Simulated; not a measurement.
**ZnBr2 (model cell, started as rutile): from the cell to its phonons**

Wanted: phonon frequencies of ZnBr2 (model cell, started as rutile) and what follows from them.

Method: DFT PBEsol, scalar-relativistic, plane waves, PAW.

The structure was built from a prototype and need not be the compound's stable phase.

## Step 1: The structure

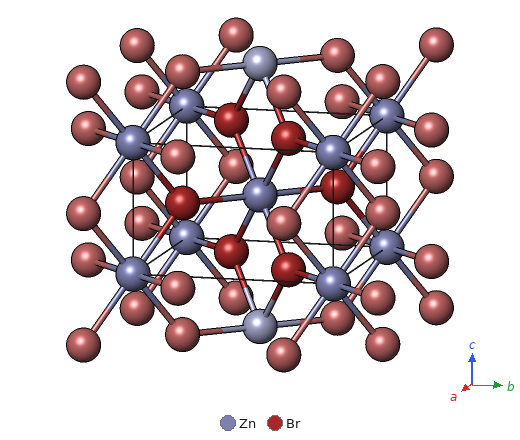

Start, viewed slightly off an axis; zinc blue, bromine red. Some periodic images of atoms are drawn too.

## Step 2: Bringing the structure to rest

Harmonic phonons are second derivatives at a point where the forces vanish, and they are wanted at zero stress, so atoms and cell are relaxed first.

input.yaml

```yaml
crystal:
  lattice:
    - [6.291, 0.0, 0.0]
    - [0.0, 6.291, 0.0]
    - [0.0, 0.0, 4.0577]
  atoms:
    - { symbol: Zn, position: [0.0, 0.0, 0.0] }
    - { symbol: Zn, position: [0.5, 0.5, 0.5] }
    - { symbol: Br, position: [0.305, 0.305, 0.0] }
    - { symbol: Br, position: [0.695, 0.695, 0.0] }
    - { symbol: Br, position: [0.805, 0.195, 0.5] }
    - { symbol: Br, position: [0.195, 0.805, 0.5] }
kpoints:
  mp_grid: { grid: [4, 4, 6] }
hamiltonian:
  xc: pbesol
scf:
  occupations: { method: gaussian, width: 0.02 }
output:
  forces: true
  stress: true
  eigenvalues: true
  write_density: true
  write_potential: true
  elf: true
  volumetric_format: npy
relax:
  adjacent_minimum: "off"
  f_tol: 0.005
  max_steps: 80
  cell: { stress_tol: 0.05 }
```

Launch:

```console
dft run input.yaml --threads 8 --pin off --max-ram 14336MiB --backend cpu --events-out ev --progress --plain --runs-dir out
```

Numbers of over 12 decimals in the logs are rounded to 6 here.

What it wrote:

```text
Engine: dft, x86_64-unknown-linux-gnu
Pseudopotentials: kind: paw
Pseudopotential: Zn, paw, valence charge 12, recommended cutoff 420 eV (normal), Zn.paw
Pseudopotential: Br, paw, valence charge 7, recommended cutoff 420 eV (normal), Br.paw
Functional definition: PBEsol
  exchange = pbesol_x
  correlation = pbesol_c
Crystal: 6 atoms, lattice volume = 160.590 Å³
Basis set: ecut = 420 eV, 3129 PW (Γ), exchange–correlation on 90×90×60 points (8 copies of the dense FFT grid, shifted against one another)
Bands: 32, of which v1, the nominal top of the filled ones, is band 26 counted from 1 (25 counted from 0)
Symmetry: 16 space group operations
Space group: P42/mnm (ITA 136), of the structure as read, at distance tolerance 5.4e-5 Å
k-points: 24 of 96
Non-local potential: Zn, projectors of the file, l = 0: 2, l = 1: 2, l = 2: 3, l = 3: 1
Non-local potential: Br, projectors of the file, l = 0: 2, l = 1: 2, l = 2: 2
PAW form: soft (Blöchl's): semilocal exchange-correlation on the pseudo side does not see the compensation charge
PAW frozen core: Zn, regenerated for the run's functional, and the local potential with it (the file was generated under x = pbe(κ = 0.804, μ = 0.219515), c = pbe(β = 0.066725))
PAW frozen core: Br, regenerated for the run's functional, and the local potential with it (the file was generated under x = pbe(κ = 0.804, μ = 0.219515), c = pbe(β = 0.066725))
PAW one-centre angular grid: Zn, 590 points (default); XC on 64 Gauss nodes
PAW one-centre angular grid: Br, 110 points (default); XC on 64 Gauss nodes
Initial density: superposition of atomic densities (neutral atoms: chi_scale 0, normalization atom), corrected by the library's trained network
Initial wavefunctions: pseudopotential atomic-orbital guess
Functional: x = pbesol(κ = 0.804, μ = 0.123457), c = pbesol(β = 0.046)
SCF iter   1: F=—  HF=-17511.883725 eV  |F-HF|=—  |Δ(HF+E_count)|=         —  Δρ=2.81e-3  dr2=1.45e-2  ethr=1.77e-3  ⟨swp⟩=9.3  Hψ=3965  notcnv=0
preconditioner: auto → Resta (q_TF=auto, 2.261 Å⁻¹)  ε∞=4.8  [insulator: Δε(μ)=0.731 eV  Ē_g=10.787 eV  σ=0.020 eV  W_gap=1.00  n_scr=38 (ndim 8)  ℏωp=21.1 eV  f_vac=0.042  D(μ)=0.00/eV (n_scr^D=0)  ε∞_Penn≈4.8]
SCF iter   2: F=—  HF=-17511.881569 eV  |F-HF|=—  |Δ(HF+E_count)|=   2.16e-3  Δρ=1.26e-3  dr2=4.12e-3  ethr=2.79e-5  ⟨swp⟩=2.2  Hψ=1640  notcnv=0  defer=41
SCF iter   3: F=—  HF=-17511.881274 eV  |F-HF|=—  |Δ(HF+E_count)|=   2.95e-4  Δρ=9.89e-4  dr2=8.28e-4  ethr=7.93e-6  ⟨swp⟩=2.2  Hψ=1364  notcnv=0  defer=41
SCF iter   4: F=—  HF=-17511.880837 eV  |F-HF|=—  |Δ(HF+E_count)|=   4.36e-4  Δρ=2.04e-4  dr2=4.65e-5  ethr=1.59e-6  ⟨swp⟩=2.5  Hψ=1197  notcnv=0  defer=41
SCF iter   5: F=—  HF=-17511.880843 eV  |F-HF|=—  |Δ(HF+E_count)|=   5.61e-6  Δρ=5.88e-5  dr2=8.87e-6  ethr=8.95e-8  ⟨swp⟩=2.0  Hψ=1346  notcnv=0  defer=41
SCF iter   6: F=—  HF=-17511.880845 eV  |F-HF|=—  |Δ(HF+E_count)|=   1.80e-6  Δρ=1.53e-5  dr2=3.73e-7  ethr=1.71e-8  ⟨swp⟩=2.0  Hψ=1027  notcnv=0  defer=41
SCF iter   7: F=-17511.880845 eV  HF=-17511.880845 eV  |F-HF|=1.59e-8  |Δ(HF+E_count)|=   4.76e-7  Δρ=2.48e-6  dr2=1.38e-8  ethr=1.92e-10  ⟨swp⟩=14.0  Hψ=6428  notcnv=0
SCF 1 converged in 7 iterations: F = -17511.880845 eV  dr2 = 1.38e-8
  greatest PAW one-centre occupation: 0.989 electrons in one spin orbital (limit 2), on the Zn atom at site 0 (counted from 0), in its partial waves of l = 2
relax step   1: F+E_penalty+E_count = -17511.88084528 eV  Δ(F+E_penalty+E_count) = +0.000e0 eV  max|allowed force component| = 1.202e-1 eV/Å  Δτ_max = 0.0000 Å  P = -3.921 GPa  Ω = 160.590 Å³  (7 SCF iters, dr2 threshold 1.00e-7 eV, accepted)
Crystal: 6 atoms, lattice volume = 145.980 Å³
Basis set: ecut = 420 eV, 2849 PW (Γ), exchange–correlation on 90×90×60 points (8 copies of the dense FFT grid, shifted against one another)
Initial density: handed on by an earlier stage of this run
Initial wavefunctions: those handed on with the density
iter 1 solved again at ethr=7.76e-5 eV; its pass at ethr=3.10e-3 eV (dr2=4.04e-2 eV) is discarded
SCF iter   1: F=—  HF=-17512.133014 eV  |F-HF|=—  |Δ(HF+E_count)|=         —  Δρ=3.99e-3  dr2=4.03e-2  ethr=7.76e-5  ⟨swp⟩=1.8  Hψ=4711  notcnv=0
preconditioner: auto → Resta (q_TF=auto, 2.297 Å⁻¹)  ε∞=4.8  [insulator: Δε(μ)=1.160 eV  Ē_g=11.313 eV  σ=0.020 eV  W_gap=1.00  n_scr=38 (ndim 8)  ℏωp=22.2 eV  f_vac=0.022  D(μ)=0.00/eV (n_scr^D=0)  ε∞_Penn≈4.8]
SCF iter   2: F=—  HF=-17512.121125 eV  |F-HF|=—  |Δ(HF+E_count)|=   1.19e-2  Δρ=2.08e-3  dr2=7.70e-3  ethr=7.74e-5  ⟨swp⟩=2.9  Hψ=1515  notcnv=0
SCF iter   3: F=—  HF=-17512.118279 eV  |F-HF|=—  |Δ(HF+E_count)|=   2.85e-3  Δρ=1.02e-3  dr2=3.36e-3  ethr=1.48e-5  ⟨swp⟩=2.0  Hψ=1547  notcnv=0  defer=33
SCF iter   4: F=—  HF=-17512.117286 eV  |F-HF|=—  |Δ(HF+E_count)|=   9.93e-4  Δρ=3.99e-4  dr2=1.99e-4  ethr=6.47e-6  ⟨swp⟩=2.0  Hψ=1349  notcnv=0  defer=33
SCF iter   5: F=—  HF=-17512.117348 eV  |F-HF|=—  |Δ(HF+E_count)|=   6.12e-5  Δρ=5.63e-5  dr2=7.35e-6  ethr=3.83e-7  ⟨swp⟩=2.7  Hψ=1383  notcnv=0  defer=33
SCF iter   6: F=—  HF=-17512.117355 eV  |F-HF|=—  |Δ(HF+E_count)|=   7.46e-6  Δρ=2.56e-5  dr2=1.20e-6  ethr=1.41e-8  ⟨swp⟩=2.8  Hψ=1384  notcnv=0  defer=33
SCF iter   7: F=-17512.117357 eV  HF=-17512.117356 eV  |F-HF|=5.58e-8  |Δ(HF+E_count)|=   1.42e-6  Δρ=4.78e-6  dr2=4.31e-8  ethr=1.15e-9  ⟨swp⟩=15.2  Hψ=7151  notcnv=0
SCF 2 converged in 7 iterations: F = -17512.117357 eV  dr2 = 4.31e-8
  greatest PAW one-centre occupation: 0.989 electrons in one spin orbital (limit 2), on the Zn atom at site 1 (counted from 0), in its partial waves of l = 2
relax step   2: F+E_penalty+E_count = -17512.11735654 eV  Δ(F+E_penalty+E_count) = -2.365e-1 eV  max|allowed force component| = 5.416e-2 eV/Å  Δτ_max = 0.0058 Å  P = +0.019 GPa  Ω = 145.980 Å³  energy of the carried Pulay correction = +3.529e-3 eV  (7 SCF iters, dr2 threshold 6.00e-7 eV, accepted)
Crystal: 6 atoms, lattice volume = 145.769 Å³
Basis set: ecut = 420 eV, 2841 PW (Γ), exchange–correlation on 90×90×60 points (8 copies of the dense FFT grid, shifted against one another)
iter 1 solved again at ethr=3.51e-6 eV; its pass at ethr=3.10e-3 eV (dr2=1.83e-3 eV) is discarded
SCF iter   1: F=—  HF=-17512.136287 eV  |F-HF|=—  |Δ(HF+E_count)|=         —  Δρ=1.15e-3  dr2=1.72e-3  ethr=3.51e-6  ⟨swp⟩=3.0  Hψ=5511  notcnv=0
preconditioner: auto → Resta (q_TF=auto, 2.298 Å⁻¹)  ε∞=4.9  [insulator: Δε(μ)=1.393 eV  Ē_g=11.247 eV  σ=0.020 eV  W_gap=1.00  n_scr=38 (ndim 8)  ℏωp=22.2 eV  f_vac=0.029  D(μ)=0.00/eV (n_scr^D=0)  ε∞_Penn≈4.9]
SCF iter   2: F=—  HF=-17512.135963 eV  |F-HF|=—  |Δ(HF+E_count)|=   3.24e-4  Δρ=6.55e-4  dr2=5.59e-4  ethr=3.30e-6  ⟨swp⟩=1.2  Hψ=773  notcnv=0
SCF iter   3: F=—  HF=-17512.135864 eV  |F-HF|=—  |Δ(HF+E_count)|=   9.93e-5  Δρ=1.75e-4  dr2=2.84e-5  ethr=1.07e-6  ⟨swp⟩=2.0  Hψ=1286  notcnv=0
SCF iter   4: F=—  HF=-17512.135844 eV  |F-HF|=—  |Δ(HF+E_count)|=   1.96e-5  Δρ=5.38e-5  dr2=4.12e-6  ethr=5.46e-8  ⟨swp⟩=2.9  Hψ=1570  notcnv=0
SCF iter   5: F=-17512.135845 eV  HF=-17512.135845 eV  |F-HF|=9.06e-8  |Δ(HF+E_count)|=   1.29e-6  Δρ=1.87e-5  dr2=4.66e-7  ethr=1.15e-9  ⟨swp⟩=14.2  Hψ=7959  notcnv=0
SCF 3 converged in 5 iterations: F = -17512.135845 eV  dr2 = 4.66e-7
relax step   3: F+E_penalty+E_count = -17512.13584539 eV  Δ(F+E_penalty+E_count) = -1.849e-2 eV  max|allowed force component| = 9.516e-2 eV/Å  Δτ_max = 0.0022 Å  P = +0.282 GPa  Ω = 145.769 Å³  energy of the carried Pulay correction = +3.583e-3 eV  (5 SCF iters, dr2 threshold 6.00e-7 eV, accepted)
[...]
relax step   4: F+E_penalty+E_count = -17512.15659749 eV  Δ(F+E_penalty+E_count) = -2.075e-2 eV  max|allowed force component| = 1.981e-2 eV/Å  Δτ_max = 0.0340 Å  P = +0.675 GPa  Ω = 147.334 Å³  energy of the carried Pulay correction = +3.188e-3 eV  (6 SCF iters, dr2 threshold 6.00e-7 eV, accepted)
[...]
relax step   5: F+E_penalty+E_count = -17512.16293722 eV  Δ(F+E_penalty+E_count) = -6.340e-3 eV  max|allowed force component| = 1.221e-2 eV/Å  Δτ_max = 0.0138 Å  P = +0.108 GPa  Ω = 149.910 Å³  energy of the carried Pulay correction = +2.547e-3 eV  (5 SCF iters, dr2 threshold 6.00e-7 eV, accepted)
[...]
relax step   6: F+E_penalty+E_count = -17512.16324497 eV  Δ(F+E_penalty+E_count) = -3.078e-4 eV  max|allowed force component| = 3.172e-3 eV/Å  Δτ_max = 0.0083 Å  P = +0.022 GPa  Ω = 150.837 Å³  energy of the carried Pulay correction = +2.319e-3 eV  (5 SCF iters, dr2 threshold 4.24e-8 eV, accepted)
Basis set: ecut = 420 eV, 2969 PW (Γ), exchange–correlation on 90×90×50 points (8 copies of the dense FFT grid, shifted against one another)
Initial wavefunctions: pseudopotential atomic-orbital guess (no wavefunctions were taken with the density)
iter 1 solved again at ethr=7.88e-7 eV; its pass at ethr=3.10e-3 eV (dr2=4.10e-4 eV) is discarded
SCF iter   1: F=—  HF=-17512.160098 eV  |F-HF|=—  |Δ(HF+E_count)|=         —  Δρ=2.20e-4  dr2=5.13e-6  ethr=7.88e-7  ⟨swp⟩=4.1  Hψ=6418  notcnv=0
preconditioner: auto → Resta (q_TF=auto, 2.285 Å⁻¹)  ε∞=4.8  [insulator: Δε(μ)=1.791 eV  Ē_g=11.168 eV  σ=0.020 eV  W_gap=1.00  n_scr=38 (ndim 8)  ℏωp=21.8 eV  f_vac=0.047  D(μ)=0.00/eV (n_scr^D=0)  ε∞_Penn≈4.8]
SCF iter   2: F=—  HF=-17512.160698 eV  |F-HF|=—  |Δ(HF+E_count)|=   6.00e-4  Δρ=1.44e-4  dr2=7.73e-6  ethr=9.87e-9  ⟨swp⟩=2.3  Hψ=1344  notcnv=0
SCF iter   3: F=—  HF=-17512.160865 eV  |F-HF|=—  |Δ(HF+E_count)|=   1.67e-4  Δρ=4.57e-5  dr2=2.63e-7  ethr=9.87e-9  ⟨swp⟩=2.0  Hψ=1182  notcnv=0
SCF iter   4: F=—  HF=-17512.160898 eV  |F-HF|=—  |Δ(HF+E_count)|=   3.32e-5  Δρ=3.16e-6  dr2=8.52e-9  ethr=5.05e-10  ⟨swp⟩=2.6  Hψ=1381  notcnv=0
SCF iter   5: F=—  HF=-17512.160898 eV  |F-HF|=—  |Δ(HF+E_count)|=   5.53e-8  Δρ=1.26e-6  dr2=1.68e-9  ethr=1.64e-11  ⟨swp⟩=2.8  Hψ=1416  notcnv=0
SCF iter   6: F=—  HF=-17512.160898 eV  |F-HF|=—  |Δ(HF+E_count)|=   1.15e-8  Δρ=3.13e-7  dr2=2.54e-10  ethr=3.23e-12  ⟨swp⟩=2.2  Hψ=1303  notcnv=0
SCF iter   7: F=-17512.160898 eV  HF=-17512.160898 eV  |F-HF|=2.91e-11  |Δ(HF+E_count)|=  6.15e-10  Δρ=9.79e-8  dr2=3.35e-11  ethr=1.00e-12  ⟨swp⟩=7.0  Hψ=4366  notcnv=0
SCF 7 converged in 7 iterations: F = -17512.160898 eV  dr2 = 3.35e-11
relax step   7: F+E_penalty+E_count = -17512.16089798 eV  Δ(F+E_penalty+E_count) = +2.347e-3 eV  max|allowed force component| = 3.550e-3 eV/Å  Δτ_max = 0.0000 Å  P = +0.023 GPa  Ω = 150.837 Å³  stress off target by 2.34e-2 GPa  SCF on the basis re-selected at this cell (its energy is not comparable with the rows above)  (7 SCF iters)
basis re-selected at this cell: Δ(F+E_penalty+E_count) = +2.347e-3 eV, ΔP = +0.001 GPa vs the last step (what re-selecting the basis moved, of the pressure what is left beyond the Pulay correction that the steps carried, after the strain that the cell walked since its last selection, with what the two solves' SCF thresholds leave and, on support functions, any second-order correction that the steps lacked; it is no measure of the basis error at this ecutwfc). The dense FFT grid was sized anew with the basis: this SCF ran on 45×45×25 points, the steps before it on 45×45×30, so part of this shift can come from that change (see relax.cell in the input reference). [rest of the remark cut]
SCF converged after 7 iterations
Free energy (F): -17512.160898 eV
Harris-Foulkes:  -17512.160898 eV  (|F-HF|=2.91e-11)
Internal energy: -17512.160898 eV  (E = F + TS)
E sigma→0 (E₀):  -17512.160898 eV
Fermi energy:    4.714738 eV
--- Per-component energies (eV) ---
  E_band       = -79.491268
  E_kinetic    = 795.114981
  E_local      = -5169.182528  (includes V_loc(G=0)·N_el)
  E_nonlocal   = 1521.120107
  E_hartree    = 2071.498970
  E_xc         = -1314.675667
  E_vxc        = -516.978178  (∫ρ·V_xc dr)
  E_paw        = -12401.316355  (= ΣΔE_a)
  E_vpaw       = -852.563080  (= ΣTr[D̂ρ^β])
  E_aug_tail   = -0.000793  (compensation charges beyond the density's cutoff)
  E_ewald      = -3016.683404
  E_core_change = 1.963791  (= ΣΔE_core)
  E_smearing   = -0.000000  (= −TS)
  E_closure    = 0.000000  (closes the sum)
  Σ components = -17512.160898   (vs F -17512.160898, Δ=0.00e0)
--- Forces (eV/Å), atoms counted from 1 ---
  atom   1  Zn     0.00000000    -0.00000000    -0.00000000
  atom   2  Zn    -0.00000000    -0.00000000    -0.00000000
  atom   3  Br    -0.00355009    -0.00355009     0.00000000
  atom   4  Br     0.00355009     0.00355009    -0.00000000
  atom   5  Br    -0.00355009     0.00355009     0.00000000
  atom   6  Br     0.00355009    -0.00355009    -0.00000000
  max |Σ_I F_I| component: 1.39e-17 eV/Å
--- Stress (GPa, compression-positive) ---
        0.023187      -0.000000       0.000000
        0.000000       0.023187       0.000000
        0.000000       0.000000       0.023444
  P = ⅓ Tr σ = 0.0233 GPa (0.233 kbar)
--- Band table (eV; the first three rows and the last of 24) ---
  k-point 0: bands = [... 22 lower, 3.4232, 3.4966, 3.4966, 3.8194, 5.6100, 8.3742, 9.3204, 9.3204, ... 2 higher]
  k-point 1: bands = [... 22 lower, 2.5178, 3.5143, 3.5143, 3.6731, 6.4798, 9.1028, 9.8457, 10.3013, ... 2 higher]
  k-point 2: bands = [... 22 lower, 1.8918, 3.2228, 3.2518, 3.2518, 6.8285, 8.5204, 10.6117, 10.9537, ... 2 higher]
  k-point 23: bands = [... 22 lower, 2.9648, 2.9648, 3.0053, 3.0053, 6.6957, 6.6957, 10.1443, 10.1443, ... 2 higher]
--- Relaxed structure (6 steps of the walk, 6 accepted, 1 SCFs on fresh bases) ---
  F+E_penalty+E_count = -17512.16089798 eV   max|allowed force component| = 3.550e-3 eV/Å   (the final SCF, on the basis selected at the relaxed cell)
  cell:  # Å, volume = 150.8367 Å³
    - [6.376622, 0, 0.0]
    - [0, 6.376622, 0.0]
    - [0.0, 0.0, 3.709588]
  atoms:
    - { symbol: Zn, position: [0, 0, 0.0] }
    - { symbol: Zn, position: [0.5, 0.5, 0.500000] }
    - { symbol: Br, position: [0.310401, 0.310401, 0.0] }
    - { symbol: Br, position: [0.689599, 0.689599, 0.0] }
    - { symbol: Br, position: [0.810401, 0.189599, 0.500000] }
    - { symbol: Br, position: [0.189599, 0.810401, 0.500000] }
```

Wall time 8.4 s (8 threads of Intel Xeon 6975P-C (Granite Rapids), shared host); peak memory 0.73 GiB; 50 s of CPU time.

Step by step:

```
step  energy less that of the first step (eV)  largest force component (eV/Å)  pressure (GPa)  volume (Å³)
   1                                   0.0000                          0.1202           -3.92       160.59
   2                                  -0.2365                          0.0542            0.02       145.98
   3                                  -0.2550                          0.0952            0.28       145.77
   4                                  -0.2758                          0.0198            0.68       147.33
   5                                  -0.2821                          0.0122            0.11       149.91
   6                                  -0.2824                          0.0032            0.02       150.84
  7*                                  -0.2801                          0.0036            0.02       150.84
```

Relaxation steps marked * repeat the geometry before them on a plane-wave basis chosen anew for their cell, so energy and pressure can jump there.

The run keeps the 16 symmetry operations that it works with, so distortions that break them were not tested.

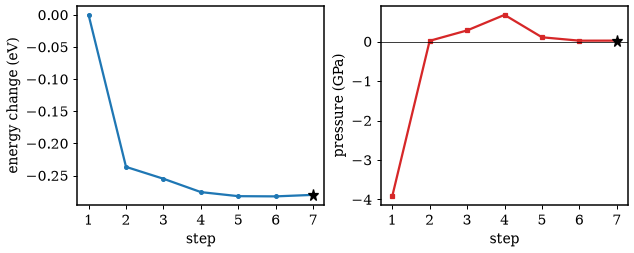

Energy and pressure along the relaxation. Stars mark steps on a basis chosen anew.

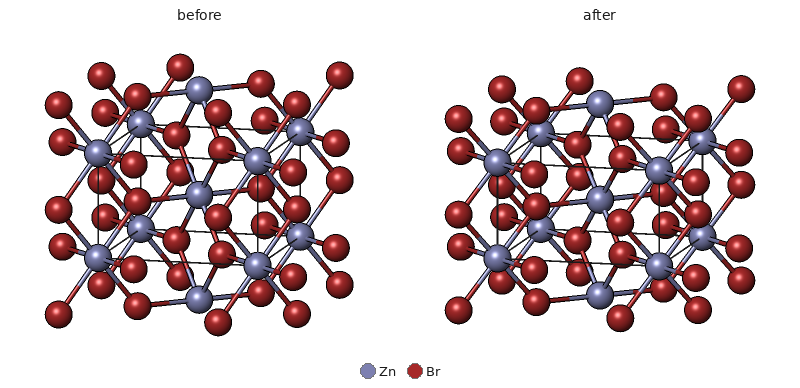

Before and after, at one scale.

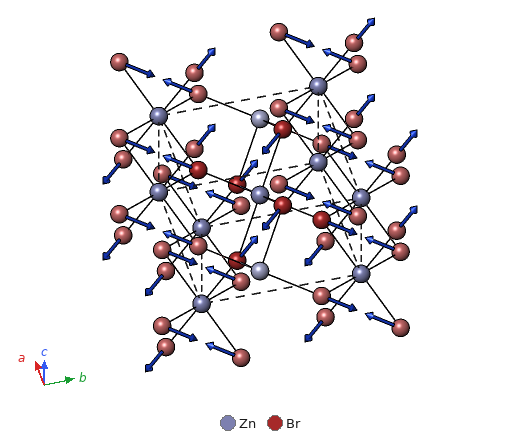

Displacements in the relaxation, exaggerated, measured against the changing cell; the longest in the cell stands for 0.05 Å. Some periodic images of atoms are drawn too.

```csv
"conventional cell, symmetrised",before,after,change
a (Å),6.291,6.377,+1.4 %
b (Å),6.291,6.377,+1.4 %
c (Å),4.058,3.710,-8.6 %
volume (Å³/atom),26.77,25.14,-6.1 %
```

The atoms that moved most (Å, as changes of fractional coordinates times the final cell):

| atom | dx | dy | dz | length |
| --- | --- | --- | --- | --- |
| Br3 | 0.034 | 0.034 | 0.000 | 0.049 |
| Br5 | 0.034 | -0.034 | 0.000 | 0.049 |
| Br6 | -0.034 | 0.034 | 0.000 | 0.049 |
| Br4 | -0.034 | -0.034 | 0.000 | 0.049 |

Final coordinates:

```cif
data_structure
_symmetry_space_group_name_H-M 'P 1'
_symmetry_Int_Tables_number 1
_cell_length_a 6.3766
_cell_length_b 6.3766
_cell_length_c 3.7096
_cell_angle_alpha 90.000
_cell_angle_beta 90.000
_cell_angle_gamma 90.000
_cell_volume 150.84
loop_
_atom_site_label
_atom_site_type_symbol
_atom_site_fract_x
_atom_site_fract_y
_atom_site_fract_z
_atom_site_occupancy
Zn1 Zn 0.00000 0.00000 0.00000 1
Zn2 Zn 0.50000 0.50000 0.50000 1
Br3 Br 0.31040 0.31040 0.00000 1
Br4 Br 0.68960 0.68960 0.00000 1
Br5 Br 0.81040 0.18960 0.50000 1
Br6 Br 0.18960 0.81040 0.50000 1
```

Numbers from this step:

```
pressure           : 0.02327 GPa
gap on the k-mesh  : 1.791 eV
volume per atom    : 25.14 Å³
direct gap on mesh : 1.791 eV
```

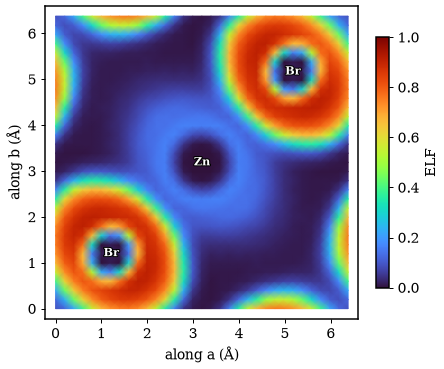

ELF in the ab plane at fractional z = 0.000, with atoms of Zn and Br within 0.2 Å of it. It is the smooth field of the valence electrons, not physical close to the nuclei. The map starts off the cell's origin, so that atoms lie inside it.

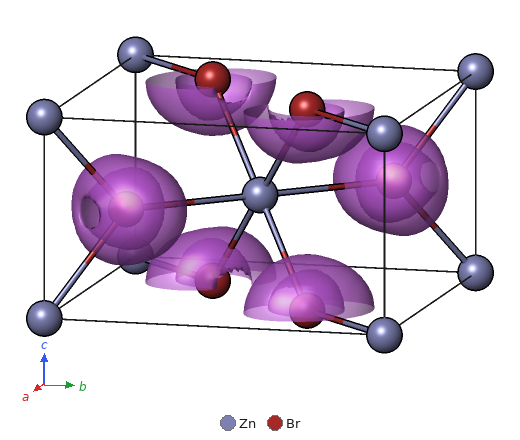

Surface of ELF = 0.83.

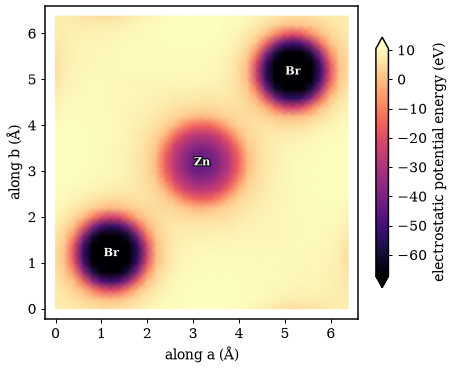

Electrostatic potential energy in the ab plane at fractional z = 0.000, with atoms of Zn and Br within 0.2 Å of it. With pseudopotentials it is smooth inside the atoms' cores, unlike the true potential. The map starts off the cell's origin, so that atoms lie inside it.

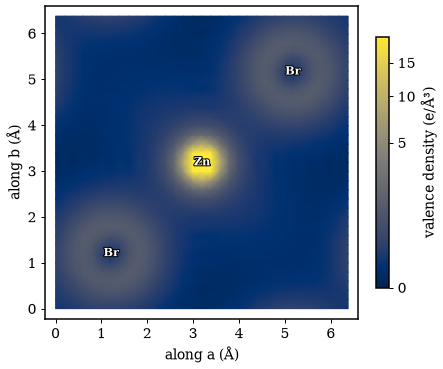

Valence density in the ab plane at fractional z = 0.000, with atoms of Zn and Br within 0.2 Å of it. It is the smooth field of the valence electrons, not physical close to the nuclei. The map starts off the cell's origin, so that atoms lie inside it. The colour scale is stretched toward low values.

In this step the volume went from 26.77 to 25.14 Å³/atom.

[end of part 1 of 3]

[Logs are printed without paths, hosts, clocks, repeated set-up lines and the standing remarks that a program may print on its own settings, such as how far it seeks lower states.]

[Hosts, paths, dates, database ids (printed as entryN), source tags and the programs' standing remarks are cut or masked in the printed files.]
